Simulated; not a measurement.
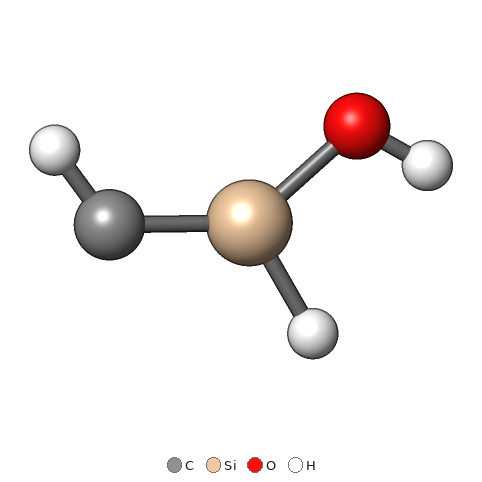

The species has charge −1 and is a spin singlet. The geometry was computed by an optimisation with PBE0-D4/def2-TZVPD. No frequency run is at hand to confirm it as a minimum. Properties computed with RKS PBE0-D4/def2-TZVPPD.

What does the calculation give?

The species is CH3OSi(-).
- HOMO energy (Kohn–Sham orbital): −0.11 eV

Run time: the PBE0-D4/def2-TZVPPD run behind this (6 atoms in its input) took 2 s of wall time on 2 threads of Arm Neoverse V2. The host was shared with other jobs. The program was a development build.
